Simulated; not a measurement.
CH5AlO: geometry relaxation

The run: geometry relaxation of CH5AlO. Method and program: RHF/def2-TZVP.

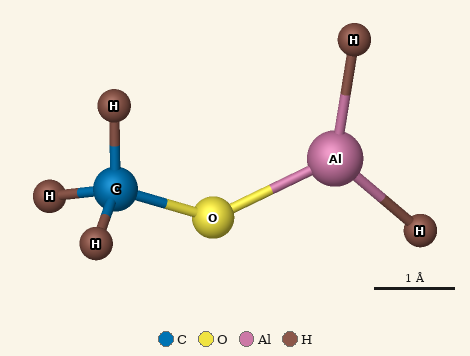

The structure as given in the input (ball-and-stick view, seen at a tilt). Sticks mark near contacts. Bond lengths as drawn: Al–H 1.59 to 1.60 Å, Al–O 1.72 Å, C–H 1.11 to 1.12 Å and C–O 1.40 Å.

## Key numbers

| quantity | value |
| --- | --- |
| outcome | converged |
| total energy | −9731.9801 eV |
| mean-field energy | −9731.9801 eV |
| largest force (length of the vector) at the end | 0.001 eV/Å |
| hardware | 1 thread of Arm Neoverse V2, 112 GiB of memory available, shared host |
| wall time | 18 s |
| peak memory | 0.2 GiB |

## The input
```yaml
crystal:
  periodic: [false, false, false]
  atoms:
    - { symbol: C, position_ang: [-0.46819, 1.099869, -0.430637] }
    - { symbol: O, position_ang: [-0.549002, -0.245927, -0.047256] }
    - { symbol: Al, position_ang: [0.535415, -1.446281, 0.52394] }
    - { symbol: H, position_ang: [-0.838862, 1.229614, -1.472603] }
    - { symbol: H, position_ang: [0.568075, 1.513074, -0.38825] }
    - { symbol: H, position_ang: [-1.108023, 1.731928, 0.226219] }
    - { symbol: H, position_ang: [2.079622, -1.076007, 0.72086] }
    - { symbol: H, position_ang: [-0.126834, -2.86347, 0.811827] }
basis:
  gaussian: { orbitals: def2-TZVP }
hamiltonian:
  xc: hf
output:
  forces: true
relax:
  f_tol: 0.003
  max_steps: 120
```

Launch command:
```bash
dft run input.yaml --threads 1 --pin off --max-ram 2560MiB --backend cpu --events-out ev --progress --plain --runs-dir out
```

## The program's output
```
The last accepted step is kept in [file] (removed where the run ends without a failure and the disk answers)
Engine: dft, aarch64-unknown-linux-gnu
Functional definition: HF
  exchange = exact_x
  correlation = 0
952 factors; their error is unknown
mean field evaluation 1: about -9728.9487 eV, gradient 3.6e1 eV
mean field evaluation 2: about -9730.7205 eV, gradient 2.5e1 eV
mean field evaluation 4: about -9731.7881 eV, gradient 5.9e-1 eV
mean field evaluation 8: about -9731.8858 eV, gradient 3.8e-1 eV
mean field -9731.88593189 eV, -357.6402114877 hartree, gradient 2.5e-5 eV, S^2 0.000000; 0 other end points of the search recorded, 0 dependent functions left out
the calculation of the forces begins
reference -9731.88593189 eV, -357.6402114877 hartree; 16, 16 occupied and 113, 113 virtual orbitals, 952 factors
relax step   1: F+E_penalty+E_count = -9731.88593189 eV  Δ(F+E_penalty+E_count) = +0.000e0 eV  max|allowed force component| = 8.991e-1 eV/Å  Δτ_max = 0.0000 Å  (31 SCF iters, accepted)
these checks for a lower state are left out or cut short: starts, cluster_reference, orbital_swaps, neighbouring_geometries, increment
952 factors; their error is unknown
mean field evaluation 16: about -9731.8672 eV, gradient 1.1e-2 eV
mean field -9731.96546830 eV, -357.6431343970 hartree, gradient 2.6e-5 eV, S^2 0.000000; 0 other end points of the search recorded, 0 dependent functions left out
the calculation of the forces begins
reference -9731.96546830 eV, -357.6431343970 hartree; 16, 16 occupied and 113, 113 virtual orbitals, 952 factors
relax step   2: F+E_penalty+E_count = -9731.96546830 eV  Δ(F+E_penalty+E_count) = -7.954e-2 eV  max|allowed force component| = 5.207e-1 eV/Å  Δτ_max = 0.0413 Å  (29 SCF iters, accepted)
these checks for a lower state are left out or cut short: starts, cluster_reference, orbital_swaps, neighbouring_geometries, increment
952 factors; their error is unknown
mean field -9731.97809761 eV, -357.6435985155 hartree, gradient 2.6e-5 eV, S^2 0.000000; 0 other end points of the search recorded, 0 dependent functions left out
the calculation of the forces begins
reference -9731.97809761 eV, -357.6435985155 hartree; 16, 16 occupied and 113, 113 virtual orbitals, 952 factors
relax step   3: F+E_penalty+E_count = -9731.97809761 eV  Δ(F+E_penalty+E_count) = -1.263e-2 eV  max|allowed force component| = 7.855e-2 eV/Å  Δτ_max = 0.0255 Å  (29 SCF iters, accepted)
these checks for a lower state are left out or cut short: starts, cluster_reference, orbital_swaps, neighbouring_geometries, increment
952 factors; their error is unknown
mean field evaluation 32: about -9731.9792 eV, gradient 2.5e-5 eV
mean field -9731.97921700 eV, -357.6436396524 hartree, gradient 2.5e-5 eV, S^2 0.000000; 0 other end points of the search recorded, 0 dependent functions left out
the calculation of the forces begins
reference -9731.97921700 eV, -357.6436396524 hartree; 16, 16 occupied and 113, 113 virtual orbitals, 952 factors
relax step   4: F+E_penalty+E_count = -9731.97921700 eV  Δ(F+E_penalty+E_count) = -1.119e-3 eV  max|allowed force component| = 8.581e-2 eV/Å  Δτ_max = 0.0445 Å  (28 SCF iters, accepted)
these checks for a lower state are left out or cut short: starts, cluster_reference, orbital_swaps, neighbouring_geometries, increment
952 factors; their error is unknown
mean field -9731.97840973 eV, -357.6436099856 hartree, gradient 2.6e-5 eV, S^2 0.000000; 0 other end points of the search recorded, 0 dependent functions left out
the calculation of the forces begins
reference -9731.97840973 eV, -357.6436099856 hartree; 16, 16 occupied and 113, 113 virtual orbitals, 952 factors
relax step   5: F+E_penalty+E_count = -9731.97840973 eV  Δ(F+E_penalty+E_count) = +8.073e-4 eV  max|allowed force component| = 2.962e-1 eV/Å  Δτ_max = 0.0313 Å  (29 SCF iters, rejected (line search))
these checks for a lower state are left out or cut short: starts, cluster_reference, orbital_swaps, neighbouring_geometries, increment
952 factors; their error is unknown
mean field -9731.98008629 eV, -357.6436715980 hartree, gradient 2.5e-5 eV, S^2 0.000000; 0 other end points of the search recorded, 0 dependent functions left out
the calculation of the forces begins
reference -9731.98008629 eV, -357.6436715980 hartree; 16, 16 occupied and 113, 113 virtual orbitals, 952 factors
relax step   6: F+E_penalty+E_count = -9731.98008629 eV  Δ(F+E_penalty+E_count) = -8.693e-4 eV  max|allowed force component| = 5.009e-3 eV/Å  Δτ_max = 0.0151 Å  (29 SCF iters, accepted)
these checks for a lower state are left out or cut short: starts, cluster_reference, orbital_swaps, neighbouring_geometries, increment
952 factors; their error is unknown
mean field -9731.98010158 eV, -357.6436721601 hartree, gradient 2.5e-5 eV, S^2 0.000000; 0 other end points of the search recorded, 0 dependent functions left out
the calculation of the forces begins
reference -9731.98010158 eV, -357.6436721601 hartree; 16, 16 occupied and 113, 113 virtual orbitals, 952 factors
relax step   7: F+E_penalty+E_count = -9731.98010158 eV  Δ(F+E_penalty+E_count) = -1.529e-5 eV  max|allowed force component| = 4.503e-3 eV/Å  Δτ_max = 0.0060 Å  (30 SCF iters, accepted)
these checks for a lower state are left out or cut short: starts, cluster_reference, orbital_swaps, neighbouring_geometries, increment
952 factors; their error is unknown
mean field -9731.98010098 eV, -357.6436721379 hartree, gradient 2.5e-5 eV, S^2 0.000000; 0 other end points of the search recorded, 0 dependent functions left out
the calculation of the forces begins
reference -9731.98010098 eV, -357.6436721379 hartree; 16, 16 occupied and 113, 113 virtual orbitals, 952 factors
relax step   8: F+E_penalty+E_count = -9731.98010098 eV  Δ(F+E_penalty+E_count) = +6.037e-7 eV  max|allowed force component| = 7.292e-3 eV/Å  Δτ_max = 0.0050 Å  (30 SCF iters, rejected (line search))
these checks for a lower state are left out or cut short: starts, cluster_reference, orbital_swaps, neighbouring_geometries, increment
952 factors; their error is unknown
mean field -9731.98010426 eV, -357.6436722584 hartree, gradient 2.5e-5 eV, S^2 0.000000; 0 other end points of the search recorded, 0 dependent functions left out
the calculation of the forces begins
reference -9731.98010426 eV, -357.6436722584 hartree; 16, 16 occupied and 113, 113 virtual orbitals, 952 factors
relax step   9: F+E_penalty+E_count = -9731.98010426 eV  Δ(F+E_penalty+E_count) = -2.675e-6 eV  max|allowed force component| = 3.207e-3 eV/Å  Δτ_max = 0.0024 Å  (30 SCF iters, accepted)
these checks for a lower state are left out or cut short: starts, cluster_reference, orbital_swaps, neighbouring_geometries, increment
952 factors; their error is unknown
mean field evaluation 64: about -9731.8810 eV, gradient 2.1e-4 eV
mean field -9731.98010709 eV, -357.6436723624 hartree, gradient 2.5e-5 eV, S^2 0.000000; 0 other end points of the search recorded, 0 dependent functions left out
the calculation of the forces begins
reference -9731.98010709 eV, -357.6436723624 hartree; 16, 16 occupied and 113, 113 virtual orbitals, 952 factors
relax step  10: F+E_penalty+E_count = -9731.98010709 eV  Δ(F+E_penalty+E_count) = -2.832e-6 eV  max|allowed force component| = 8.038e-4 eV/Å  Δτ_max = 0.0033 Å  (30 SCF iters, accepted)
```

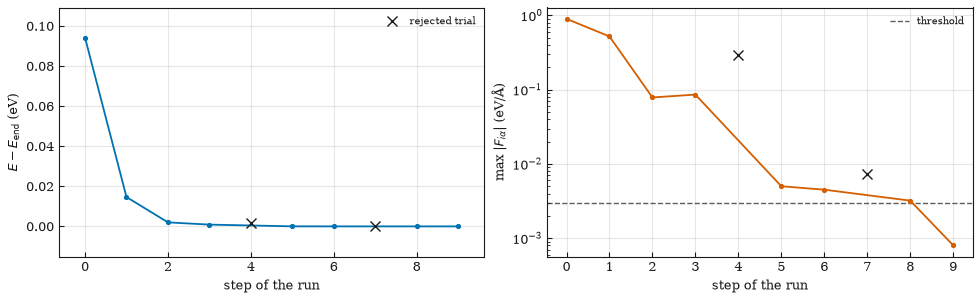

Progress of the relaxation, step by step (the first geometry is step 0 here and step 1 in the log).

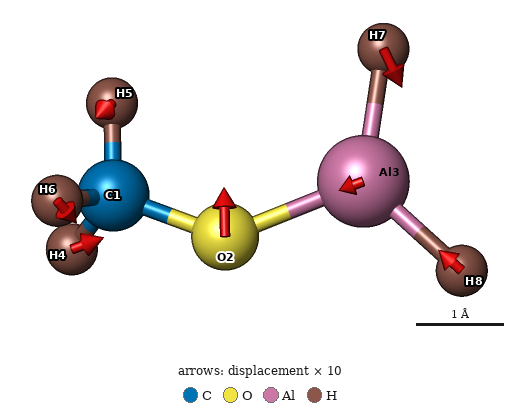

The starting structure with the displacements as red arrows, magnified 10 times (ball-and-stick view, seen at a tilt). The two geometries are laid on each other by the best rigid fit. The energy falls by 0.094 eV in 9 geometry steps. The largest force component goes from 0.9 to 0.0008 eV/Å. The line search rejected the trial steps at points 4, 7 (counted from 0) and went back. The largest move after the best rigid fit is that of O2, 0.058 Å. Largest moves by element: O 0.058 Å, H 0.051 Å, Al 0.031 Å, C 0.007 Å. Distances before and after: O2–Al3 1.716 → 1.665 Å, C1–H5 1.116 → 1.088 Å, C1–H4 1.114 → 1.085 Å, Al3–H7 1.600 → 1.578 Å. Among the angles that change: C1–O2–Al3 136.6° → 140.5°, H7–Al3–H8 125.9° → 123.0°, O2–Al3–H8 114.9° → 117.6°. (Atoms are counted from 1 in the order of the input.)

```
952 factors; their error is unknown
mean field -9731.98010709 eV, -357.6436723624 hartree, gradient 2.5e-5 eV, S^2 0.000000; 1 other end points of the search recorded, 0 dependent functions left out
the calculation of the forces begins
reference -9731.98010709 eV, -357.6436723624 hartree; 16, 16 occupied and 113, 113 virtual orbitals, 952 factors
Total energy: -9731.98010709 eV, -357.6436723624 hartree
Atom 0 at    -0.466273     1.106080    -0.429094 Å, force     0.000480     0.000252    -0.000220 eV/Å
Atom 1 at    -0.496905    -0.222316    -0.035892 Å, force    -0.000804    -0.000266     0.000141 eV/Å
Atom 2 at     0.517299    -1.424442     0.511546 Å, force     0.000724    -0.000064     0.000226 eV/Å
Atom 3 at    -0.818137     1.201738    -1.450998 Å, force     0.000256     0.000183     0.000303 eV/Å
Atom 4 at     0.535687     1.525624    -0.375254 Å, force    -0.000381    -0.000162     0.000089 eV/Å
Atom 5 at    -1.115528     1.699365     0.206323 Å, force     0.000123    -0.000229    -0.000253 eV/Å
Atom 6 at     2.052522    -1.114725     0.701187 Å, force    -0.000328     0.000099    -0.000259 eV/Å
Atom 7 at    -0.116464    -2.828524     0.816283 Å, force    -0.000072     0.000187    -0.000027 eV/Å
Dipole moment:     0.076175     0.183009    -0.040928 e Å
```

## Trajectory as extended XYZ (Å, eV, eV/Å), 10 frames, from step=1 to step=10
```
8
Properties=species:S:1:pos:R:3:forces:R:3 step=1 energy=-9731.88593
C    -0.4682    1.0999   -0.4306   -0.1202   0.4749  -0.1586
O    -0.5490   -0.2459   -0.0473    0.8991  -0.0552   0.1943
Al    0.5354   -1.4463    0.5239   -0.6996   0.7189  -0.3535
H    -0.8389    1.2296   -1.4726    0.3281  -0.1959   0.8724
H     0.5681    1.5131   -0.3882   -0.8277  -0.4780   0.0097
H    -1.1080    1.7319    0.2262    0.5426  -0.6034  -0.4992
H     2.0796   -1.0760    0.7209   -0.3477  -0.1173  -0.0351
H    -0.1268   -2.8635    0.8118    0.2254   0.2559  -0.0300
8
Properties=species:S:1:pos:R:3:forces:R:3 step=2 energy=-9731.96547
C    -0.4658    1.0983   -0.4294   -0.0196   0.1520  -0.0506
O    -0.5510   -0.2354   -0.0507    0.5207  -0.3803   0.2181
Al    0.5161   -1.4245    0.5133   -0.5038   0.4579  -0.2358
H    -0.8220    1.2206   -1.4545    0.0785  -0.0226   0.2345
H     0.5587    1.4819   -0.3789   -0.2276  -0.0945  -0.0073
H    -1.0896    1.7154    0.2211    0.1388  -0.1390  -0.1529
H     2.0396   -1.0734    0.7107   -0.0035   0.0175  -0.0070
H    -0.0938   -2.8402    0.8125    0.0165   0.0089   0.0010
8
Properties=species:S:1:pos:R:3:forces:R:3 step=3 energy=-9731.97810
C    -0.4603    1.0922   -0.4263   -0.0494   0.0163  -0.0157
O    -0.5420   -0.2395   -0.0475    0.0785   0.0082   0.0155
Al    0.5046   -1.4149    0.5082   -0.0594  -0.0082  -0.0114
H    -0.8139    1.2130   -1.4440   -0.0103  -0.0010  -0.0325
H     0.5561    1.4744   -0.3753    0.0296  -0.0064   0.0077
H    -1.0817    1.7038    0.2180   -0.0210   0.0144   0.0228
H     2.0263   -1.0543    0.7004    0.0247  -0.0035   0.0055
H    -0.0969   -2.8321    0.8105    0.0072  -0.0197   0.0081
8
Properties=species:S:1:pos:R:3:forces:R:3 step=4 energy=-9731.97922
C    -0.4657    1.1061   -0.4308    0.0310  -0.0648   0.0244
O    -0.5032   -0.2251   -0.0426   -0.0858   0.0223  -0.0227
Al    0.5081   -1.4260    0.5112    0.0699   0.0132   0.0108
H    -0.8242    1.2113   -1.4495   -0.0044  -0.0170   0.0092
H     0.5421    1.5086   -0.3823    0.0246   0.0575  -0.0117
H    -1.1013    1.7045    0.2136   -0.0037  -0.0160  -0.0008
H     2.0394   -1.0960    0.7087   -0.0090  -0.0158   0.0018
H    -0.1029   -2.8407    0.8158   -0.0228   0.0206  -0.0111
8
Properties=species:S:1:pos:R:3:forces:R:3 step=5 energy=-9731.97841 accepted=F
C    -0.4645    1.1009   -0.4284   -0.1791   0.2962  -0.1185
O    -0.4950   -0.2220   -0.0386    0.0895  -0.1799   0.0742
Al    0.5226   -1.4204    0.5136   -0.0614  -0.0475  -0.0095
H    -0.8265    1.2006   -1.4487    0.0289  -0.0127   0.0521
H     0.5328    1.5308   -0.3847    0.0570  -0.0478   0.0224
H    -1.1122    1.6967    0.2102    0.0386  -0.0360  -0.0252
H     2.0575   -1.1213    0.7122    0.0068   0.0211  -0.0014
H    -0.1226   -2.8225    0.8084    0.0197   0.0067   0.0060
8
Properties=species:S:1:pos:R:3:forces:R:3 step=6 energy=-9731.98009
C    -0.4656    1.1049   -0.4298   -0.0034  -0.0043   0.0006
O    -0.5002   -0.2245   -0.0394   -0.0007   0.0050  -0.0012
Al    0.5158   -1.4237    0.5119   -0.0001  -0.0002   0.0000
H    -0.8241    1.2046   -1.4490    0.0015  -0.0011   0.0016
H     0.5389    1.5189   -0.3819    0.0007   0.0030  -0.0003
H    -1.1074    1.7002    0.2113    0.0009  -0.0015  -0.0008
H     2.0485   -1.1069    0.7088    0.0015  -0.0013   0.0001
H    -0.1136   -2.8307    0.8122   -0.0005   0.0004   0.0000
8
Properties=species:S:1:pos:R:3:forces:R:3 step=7 energy=-9731.98010
C    -0.4660    1.1054   -0.4294    0.0000   0.0045   0.0004
O    -0.4987   -0.2231   -0.0368    0.0021  -0.0021   0.0007
Al    0.5166   -1.4239    0.5119   -0.0002  -0.0003  -0.0008
H    -0.8212    1.2026   -1.4500    0.0002  -0.0005  -0.0005
H     0.5372    1.5224   -0.3789   -0.0011  -0.0008   0.0002
H    -1.1114    1.7002    0.2086    0.0000  -0.0007  -0.0003
H     2.0508   -1.1111    0.7053   -0.0006   0.0001  -0.0003
H    -0.1150   -2.8296    0.8134   -0.0003  -0.0002   0.0007
8
Properties=species:S:1:pos:R:3:forces:R:3 step=8 energy=-9731.98010 accepted=F
C    -0.4662    1.1060   -0.4290    0.0003   0.0035  -0.0016
O    -0.4970   -0.2224   -0.0358    0.0011  -0.0026  -0.0010
Al    0.5176   -1.4247    0.5106   -0.0018   0.0030   0.0073
H    -0.8184    1.2016   -1.4508    0.0002   0.0006   0.0001
H     0.5358    1.5255   -0.3756   -0.0013  -0.0016   0.0005
H    -1.1153    1.6994    0.2065    0.0004  -0.0009  -0.0003
H     2.0525   -1.1143    0.7019   -0.0005  -0.0014  -0.0028
H    -0.1168   -2.8283    0.8163    0.0014  -0.0009  -0.0022
8
Properties=species:S:1:pos:R:3:forces:R:3 step=9 energy=-9731.98010
C    -0.4661    1.1057   -0.4293    0.0001   0.0001   0.0004
O    -0.4978   -0.2228   -0.0364   -0.0005   0.0005   0.0006
Al    0.5168   -1.4241    0.5122    0.0011  -0.0005  -0.0032
H    -0.8200    1.2022   -1.4504    0.0003  -0.0001   0.0002
H     0.5366    1.5238   -0.3774   -0.0005   0.0001   0.0001
H    -1.1131    1.6998    0.2076    0.0000  -0.0003  -0.0004
H     2.0515   -1.1125    0.7035   -0.0005  -0.0003   0.0009
H    -0.1157   -2.8293    0.8144   -0.0001   0.0004   0.0013
8
Properties=species:S:1:pos:R:3:forces:R:3 step=10 energy=-9731.98011
C    -0.4663    1.1061   -0.4291    0.0005   0.0003  -0.0002
O    -0.4969   -0.2223   -0.0359   -0.0008  -0.0003   0.0001
Al    0.5173   -1.4244    0.5115    0.0007  -0.0001   0.0002
H    -0.8181    1.2017   -1.4510    0.0003   0.0002   0.0003
H     0.5357    1.5256   -0.3753   -0.0004  -0.0002   0.0001
H    -1.1155    1.6994    0.2063    0.0001  -0.0002  -0.0003
H     2.0525   -1.1147    0.7012   -0.0003   0.0001  -0.0003
H    -0.1165   -2.8285    0.8163   -0.0001   0.0002   0.0000
```
